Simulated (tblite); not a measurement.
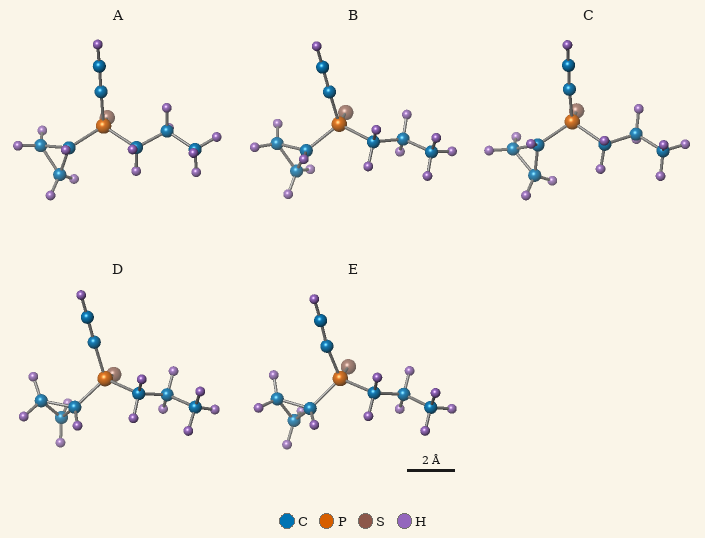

5 geometries from one relaxation of C$_{8}$H$_{13}$PS, in shuffled order. The picture is a ball-and-stick view, seen at a tilt.

The calculation used GFN2-xTB geometry optimisation, gas phase (tblite). 

Question: Put them in the order of the run, from the start to the converged end.

Answer: D, E, B, C, A. They are steps 0, 35, 106, 145, 223, at +163.3 kJ/mol, +13.6 kJ/mol, +8.69 kJ/mol, +3.90 kJ/mol relative to the last. The energy falls by 163.3 kJ/mol in 223 geometry steps. An H atom moves most after the best rigid fit: 1.43 Å. By element the largest moves are H 1.43 Å, C 0.77 Å, S 0.49 Å, P 0.21 Å. Among the contacts that change: P–S 1.747 → 1.937 Å, C–H 1.144 → 1.088 Å, C–C 1.540 → 1.503 Å, C–H 1.120 → 1.084 Å. Bond angles that change, for instance: C–P–C 111.4° → 102.6°, C–C–P 178.5° → 170.1°, C–C–H 112.2° → 119.2°. Groups turn about C–P by about 50°, C–P by about 45°.
